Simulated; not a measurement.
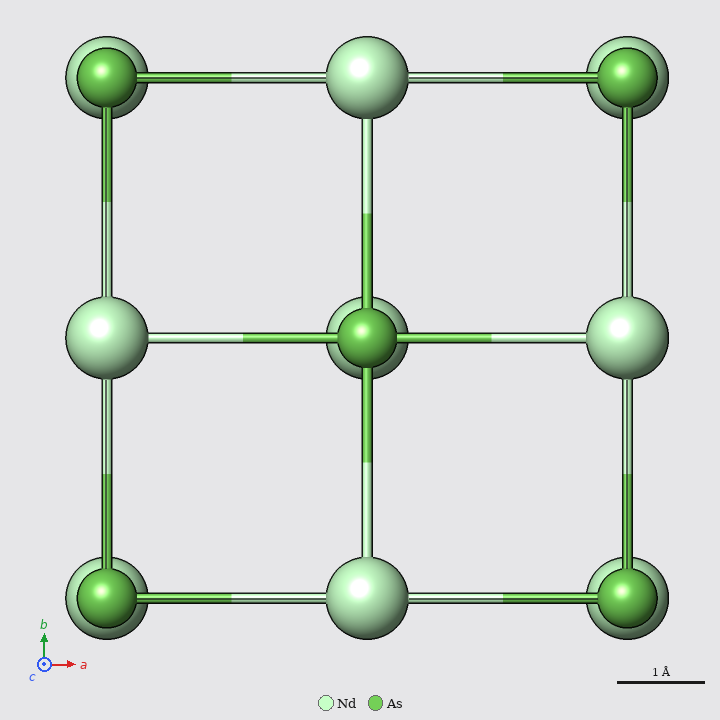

This ball-and-stick model is shown along the c axis. The conventional unit cell is drawn as a box.

Cell dimensions are a = 6.00 Å, b = 6.00 Å, c = 6.00 Å, α = 90.00°, β = 90.00°, γ = 90.00°.

Bonds are drawn for As–Nd up to 3.78 Å (cut-off distances).

The composition is NdAs.

### What lattice type does the structure have?

Face-centred cubic.

### Which atoms are bonded to Nd?

Each Nd has six As in an octahedral arrangement at about 3.0 Å.

### Describe the bonded network.

The bonds build a three-dimensional framework.

Starting structure: a structure type known for this compound. The cell was then strained or its atoms displaced on purpose. It was relaxed at fixed volume with the program, DFT r2SCAN, scalar-relativistic, plane waves, PAW.

Cost: the r2SCAN fixed-volume relaxation behind this (4 atoms in its input) took 1.9 min of wall time on 2 threads of Arm Neoverse V2, with a peak memory of 1.2 GiB. The host was shared, and the program was a development build.
